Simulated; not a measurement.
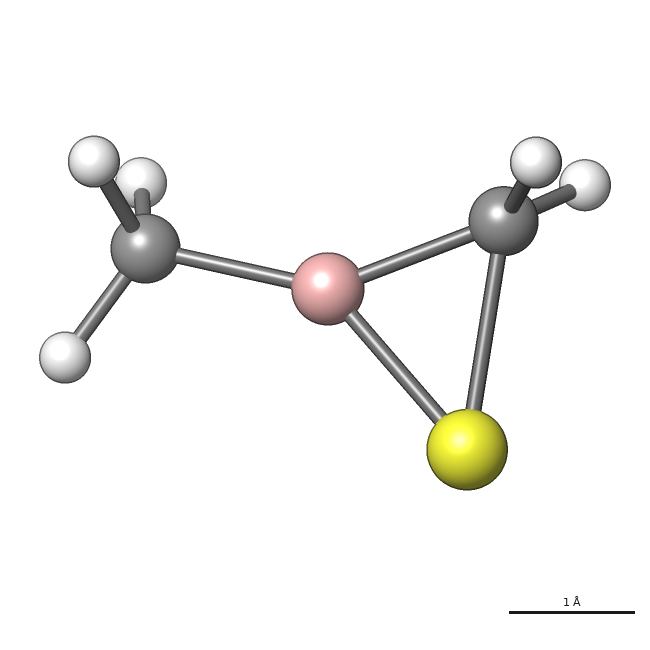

(Drawn from a calculation with the program.)

Ball-and-stick drawing of a structure. Every bond is drawn as one stick, whatever its order. Colours: carbon grey, boron pink, sulfur yellow, hydrogen white.

Question: Give the formula.

Answer: C2H5BS, 9 atoms: 2 carbon, 5 hydrogen, 1 boron and 1 sulfur.

Question: How many sets of symmetry-equivalent atoms are there?

Answer: 7: 1 C, 1 B, 1 C, 1 S, 2 H, 1 H, 2 H.

Question: Count the bonded pairs by element.

Answer: 5 C–H, 2 C–B, 1 C–S, 1 B–S. Sticks follow a distance rule.

Question: What is the point group of this geometry?

Answer: Cs.

The PBE0-D4/def2-TZVP run behind this (9 atoms in its input) took 40 s of wall time on 2 threads of Arm Neoverse V1. The host was shared, and the program was a development build.
